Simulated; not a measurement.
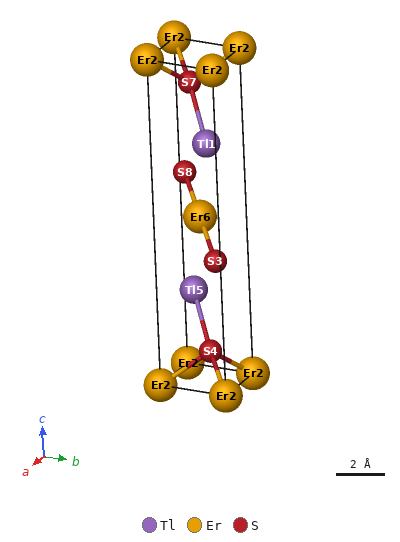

The structure (ball-and-stick view of the reduced cell, seen slightly off an axis; atoms are numbered from 1 in the order of the input). An atom can appear more than once, as a periodic image.

**Single-point calculation, with input and output: ErTlS2 (part 1 of 2)**

System: ErTlS2 (8 atoms in the cell).
Method: DFT PBEsol, scalar-relativistic, plane waves, PAW.

The structure was built on a prototype by a generator; it need not be a known phase. The run did not end well. It belongs to a series of runs on one base structure; here: from atoms, default search. Figures and captions count atoms from 1; the log counts them from 0 in places.

**The input**
```yaml
crystal:
  lattice:
    - [2.00677774, -1.15861367, 14.57073798]
    - [-2.00677774, -1.15861367, 14.57073798]
    - [0.0, -4.63445468, 14.57073798]
  atoms:
    - { symbol: Tl, position: [0.5, 0.5, 0.75] }
    - { symbol: Er, position: [0.0, 0.0, 0.0], spin: 3.0 }
    - { symbol: S, position: [0.2667, 0.2667, 0.86665] }
    - { symbol: S, position: [0.7333, 0.7333, 0.63335] }
    - { symbol: Tl, position: [0.5, 0.5, 0.25] }
    - { symbol: Er, position: [0.0, 0.0, 0.5], spin: -3.0 }
    - { symbol: S, position: [0.2667, 0.2667, 0.36665] }
    - { symbol: S, position: [0.7333, 0.7333, 0.13335] }
basis:
  ecutwfc: 420
  ecutrho_ratio: 4
kpoints:
  mp_grid: { grid: [6, 6, 6] }
hamiltonian:
  xc: pbesol
scf:
  occupations: { method: gaussian, width: 0.05 }
output:
  forces: true
  stress: true
  eigenvalues: true
  populations: true
  hubbard: { sites: [{ site: 1, l: f }, { site: 5, l: f }] }
  write_density: true
  write_potential: true
  elf: true
  volumetric_format: npy
magnetization:
  spin_polarized: true
```

Launched with:
```bash
dft run input.yaml --threads 8 --pin off --max-ram 12288MiB --backend cpu --events-out ev --progress --plain --runs-dir out
```

**The program's output**
```
Er: projections on atomic orbitals take those of the free atom [Kr 4d10] 4f12 5s2 5p6 5d0 6s2, of charge +0.00 (hamiltonian.pseudopotentials.projection_atoms); the dataset's partial waves leave at most 1.3e-4 of an orbital's norm unspanned inside its sphere
Engine: dft, aarch64-unknown-linux-gnu
Pseudopotentials: kind: paw
Pseudopotential: Tl, paw, valence charge 13, recommended cutoff 420 eV (normal), Tl.paw
Pseudopotential: Er, paw, valence charge 22, recommended cutoff 420 eV (normal), Er.paw
Pseudopotential: S, paw, valence charge 6, recommended cutoff 420 eV (normal), S.paw
Functional definition: PBEsol
  exchange = pbesol_x
  correlation = pbesol_c
Crystal: 8 atoms, lattice volume = 203.269 Å³
Basis set: ecut = 420 eV, 3985 PW (Γ), exchange–correlation on 200×200×216 points (8 copies of the dense FFT grid, shifted against one another)
Bands: 60, of which v1, the nominal top of the filled ones, is band 47 counted from 1 (46 counted from 0)
Symmetry: 12 space group operations
Space group: R-3m (ITA 166), of the structure as read, at distance tolerance 5.9e-5 Å
Magnetic group: BNS 166.102 (UNI 1332), of the structure as read, at distance tolerance 5.9e-5 Å
k-points: 32 of 216
Non-local potential: Tl, projectors of the file, l = 0: 2, l = 1: 2, l = 2: 2, l = 3: 1
Non-local potential: Er, projectors of the file, l = 0: 3, l = 1: 2, l = 2: 2, l = 3: 3
Non-local potential: S, projectors of the file, l = 0: 2, l = 1: 2, l = 2: 2
PAW form: soft (Blöchl's): semilocal exchange-correlation on the pseudo side does not see the compensation charge
PAW frozen core: Tl, regenerated for the run's functional, and the local potential with it (the file was generated under x = pbe(κ = 0.804, μ = 0.2195149727645171), c = pbe(β = 0.06672455060314922))
PAW frozen core: Er, regenerated for the run's functional, and the local potential with it (the file was generated under x = pbe(κ = 0.804, μ = 0.2195149727645171), c = pbe(β = 0.06672455060314922))
PAW frozen core: S, regenerated for the run's functional, and the local potential with it (the file was generated under x = pbe(κ = 0.804, μ = 0.2195149727645171), c = pbe(β = 0.06672455060314922))
PAW one-centre angular grid: Tl, 590 points (default); XC on 64 Gauss nodes
PAW one-centre angular grid: Er, 590 points (default); XC on 64 Gauss nodes
PAW one-centre angular grid: S, 110 points (default); XC on 64 Gauss nodes
Initial density: superposition of atomic densities (chi_scale 0.1, normalization cell, long waves kept (reshape's long-wave potential 0.03 eV rms))
Starting moments: Σ|m| = 6 μB on 2 of 8 sites
Starting magnetic order: antiferromagnet; a translation exchanges its spin sublattices: spin-degenerate at every k-point
Initial wavefunctions: pseudopotential atomic-orbital guess
Functional: x = pbesol(κ = 0.804, μ = 0.12345679012345678), c = pbesol(β = 0.046)
SCF iter   1: F=—  HF=-50096.152987 eV  |F-HF|=—  |Δ(HF+E_count)|=         —  Δρ=2.17e-2 (↑2.17e-2 ↓2.17e-2)  dr2=1.16e1  dr2_m=4.65e-2  M=0.000 μB ∫|m|=5.301 μB  β_m=0.30  ethr=3.10e-3  ⟨swp⟩=6.1  Hψ=13901  notcnv=0  defer=22
Mixer restart at iter 1: flushing history
preconditioner: auto → Kerker (q_TF=auto, 2.399 Å⁻¹)  [metal: Δε(μ)=0.045 eV  Ē_g=10.774 eV  σ=0.050 eV  W_gap=0.43  n_scr=52 (ndim 8)  ℏωp=24.7 eV  f_vac=0.000  D(μ)=3.52/eV (n_scr^D=8)]
spin=Collinear: Kerker preconditioning applied to the charge; magnetization (m = ρ↑ − ρ↓) channel mixes plain (no charge-response kernel on spin).
SCF iter   2: F=—  HF=-50089.560676 eV  |F-HF|=—  |Δ(HF+E_count)|=    6.59e0  Δρ=1.35e-2 (↑1.35e-2 ↓1.35e-2)  dr2=6.04e0  dr2_m=2.07e-2  M=-0.000 μB ∫|m|=5.421 μB  β_m=0.45  ethr=3.10e-3  ⟨swp⟩=3.0  Hψ=6435  notcnv=0  defer=466
SCF iter   3: F=—  HF=-50088.409825 eV  |F-HF|=—  |Δ(HF+E_count)|=    1.15e0  Δρ=7.93e-3 (↑7.93e-3 ↓7.93e-3)  dr2=2.51e0  dr2_m=5.39e-3  M=-0.000 μB ∫|m|=5.472 μB  β_m=0.43  ethr=3.10e-3  ⟨swp⟩=3.0  Hψ=6522  notcnv=0  defer=400
SCF iter   4: F=—  HF=-50088.422514 eV  |F-HF|=—  |Δ(HF+E_count)|=   1.27e-2  Δρ=5.76e-3 (↑5.76e-3 ↓5.76e-3)  dr2=4.53e-1  dr2_m=1.50e-2  M=-0.000 μB ∫|m|=5.635 μB  β_m=0.53  ethr=2.67e-3  ⟨swp⟩=3.2  Hψ=6000  notcnv=0  defer=400
SCF iter   5: F=—  HF=-50088.225631 eV  |F-HF|=—  |Δ(HF+E_count)|=   1.97e-1  Δρ=4.34e-3 (↑4.34e-3 ↓4.34e-3)  dr2=1.19e-1  dr2_m=1.92e-2  M=-0.000 μB ∫|m|=5.764 μB  β_m=0.79  ethr=4.82e-4  ⟨swp⟩=3.5  Hψ=6479  notcnv=0  defer=336
SCF iter   6: F=—  HF=-50087.958266 eV  |F-HF|=—  |Δ(HF+E_count)|=         —  Δρ=1.23e-3 (↑1.21e-3 ↓1.23e-3)  dr2=1.18e-2  dr2_m=7.83e-4  M=0.000 μB ∫|m|=5.818 μB  β_m=0.79  ethr=1.26e-4  ⟨swp⟩=3.1  Hψ=7690  notcnv=0  defer=336
Mixer restart at iter 6: flushing history
SCF iter   7: F=—  HF=-50087.984414 eV  |F-HF|=—  |Δ(HF+E_count)|=   2.61e-2  Δρ=1.60e-3 (↑1.59e-3 ↓1.60e-3)  dr2=1.24e-2  dr2_m=3.01e-5  M=-0.000 μB ∫|m|=5.813 μB  β_m=0.68  ethr=1.25e-5  ⟨swp⟩=3.1  Hψ=8343  notcnv=0  defer=372
SCF iter   8: F=—  HF=-50087.962935 eV  |F-HF|=—  |Δ(HF+E_count)|=   2.15e-2  Δρ=3.83e-4 (↑3.75e-4 ↓3.83e-4)  dr2=1.71e-3  dr2_m=2.20e-5  M=0.000 μB ∫|m|=5.815 μB  β_m=0.66  ethr=1.25e-5  ⟨swp⟩=2.8  Hψ=7505  notcnv=0  defer=326
SCF iter   9: F=—  HF=-50087.963463 eV  |F-HF|=—  |Δ(HF+E_count)|=         —  Δρ=8.49e-3 (↑8.49e-3 ↓8.49e-3)  dr2=4.85e-2  dr2_m=6.76e-2  M=-0.000 μB ∫|m|=5.780 μB  β_m=0.66  ethr=1.82e-6  ⟨swp⟩=2.0  Hψ=7532  notcnv=0  defer=338
Mixer restart at iter 9: flushing history
SCF iter  10: F=—  HF=-50088.603721 eV  |F-HF|=—  |Δ(HF+E_count)|=         —  Δρ=4.16e-3 (↑4.09e-3 ↓4.16e-3)  dr2=4.15e-2  dr2_m=1.71e-2  M=0.001 μB ∫|m|=5.837 μB  β_m=0.66  ethr=1.82e-6  ⟨swp⟩=4.4  Hψ=9123  notcnv=0  defer=376
Mixer restart at iter 10: flushing history
SCF iter  11: F=—  HF=-50088.762250 eV  |F-HF|=—  |Δ(HF+E_count)|=         —  Δρ=1.38e-3 (↑1.38e-3 ↓1.35e-3)  dr2=4.36e-3  dr2_m=1.40e-3  M=0.000 μB ∫|m|=5.808 μB  β_m=0.66  ethr=1.82e-6  ⟨swp⟩=3.0  Hψ=8072  notcnv=0  defer=360
Mixer restart at iter 11: flushing history
SCF iter  12: F=—  HF=-50088.767833 eV  |F-HF|=—  |Δ(HF+E_count)|=   5.58e-3  Δρ=1.44e-3 (↑1.41e-3 ↓1.44e-3)  dr2=1.42e-2  dr2_m=1.06e-3  M=0.001 μB ∫|m|=5.824 μB  β_m=0.75  ethr=1.82e-6  ⟨swp⟩=3.0  Hψ=8045  notcnv=0  defer=360
SCF iter  13: F=—  HF=-50088.775590 eV  |F-HF|=—  |Δ(HF+E_count)|=   7.76e-3  Δρ=8.31e-4 (↑8.22e-4 ↓8.31e-4)  dr2=2.83e-3  dr2_m=8.67e-5  M=-0.000 μB ∫|m|=5.813 μB  β_m=0.66  ethr=1.82e-6  ⟨swp⟩=3.0  Hψ=9079  notcnv=0  defer=360
SCF iter  14: F=—  HF=-50088.770502 eV  |F-HF|=—  |Δ(HF+E_count)|=   5.09e-3  Δρ=3.10e-4 (↑3.10e-4 ↓3.02e-4)  dr2=9.79e-4  dr2_m=9.03e-5  M=0.000 μB ∫|m|=5.822 μB  β_m=0.83  ethr=1.82e-6  ⟨swp⟩=3.0  Hψ=7908  notcnv=0  defer=314
SCF iter  15: F=—  HF=-50088.770704 eV  |F-HF|=—  |Δ(HF+E_count)|=   2.02e-4  Δρ=7.03e-5 (↑7.01e-5 ↓7.03e-5)  dr2=7.34e-5  dr2_m=1.94e-6  M=-0.000 μB ∫|m|=5.823 μB  β_m=0.91  ethr=1.04e-6  ⟨swp⟩=2.0  Hψ=6844  notcnv=0  defer=314
SCF iter  16: F=—  HF=-50088.770711 eV  |F-HF|=—  |Δ(HF+E_count)|=   7.32e-6  Δρ=4.18e-5 (↑4.18e-5 ↓2.79e-5)  dr2=7.68e-6  dr2_m=8.61e-7  M=0.000 μB ∫|m|=5.822 μB  β_m=0.96  ethr=7.81e-8  ⟨swp⟩=2.0  Hψ=6074  notcnv=0  defer=314
SCF iter  17: F=—  HF=-50088.770721 eV  |F-HF|=—  |Δ(HF+E_count)|=   9.24e-6  Δρ=3.85e-5 (↑3.85e-5 ↓3.85e-5)  dr2=1.00e-5  dr2_m=2.11e-7  M=-0.000 μB ∫|m|=5.822 μB  β_m=0.96  ethr=8.17e-9  ⟨swp⟩=2.6  Hψ=7094  notcnv=0  defer=314
SCF iter  18: F=—  HF=-50088.770715 eV  |F-HF|=—  |Δ(HF+E_count)|=   5.46e-6  Δρ=7.01e-6 (↑6.44e-6 ↓7.01e-6)  dr2=1.89e-7  dr2_m=3.32e-8  M=-0.000 μB ∫|m|=5.822 μB  β_m=0.98  ethr=8.17e-9  ⟨swp⟩=2.0  Hψ=6963  notcnv=0  defer=314
SCF iter  19: F=—  HF=-50088.770715 eV  |F-HF|=—  |Δ(HF+E_count)|=   3.03e-7  Δρ=2.94e-6 (↑2.94e-6 ↓1.66e-6)  dr2=5.06e-8  dr2_m=3.92e-9  M=-0.000 μB ∫|m|=5.822 μB  β_m=0.99  ethr=2.01e-10  ⟨swp⟩=2.0  Hψ=6904  notcnv=0  defer=314
SCF iter  20: F=-50088.770715 eV  HF=-50088.770715 eV  |F-HF|=3.97e-8  |Δ(HF+E_count)|=   4.17e-8  Δρ=3.10e-6 (↑3.01e-6 ↓3.10e-6)  dr2=4.55e-8  dr2_m=9.07e-9  M=0.000 μB ∫|m|=5.822 μB  ethr=5.38e-11  ⟨swp⟩=17.0  Hψ=32555  notcnv=0
SCF 1 converged in 20 iterations: F = -50088.770715 eV  dr2 = 4.55e-8
  greatest PAW one-centre occupation: 0.993 electrons in one spin orbital (limit 2), on the Er atom at site 5 (counted from 0), in its partial waves of l = 3
Symmetry: 4 space group operations
k-points: 68 of 216
```

The run behind this (8 atoms in its input) was stopped at its time limit after 5.1 min of wall time on 8 threads of Arm Neoverse V2, with a peak memory of 6.9 GiB. The host was shared, so the time is rough. The program was a development build.
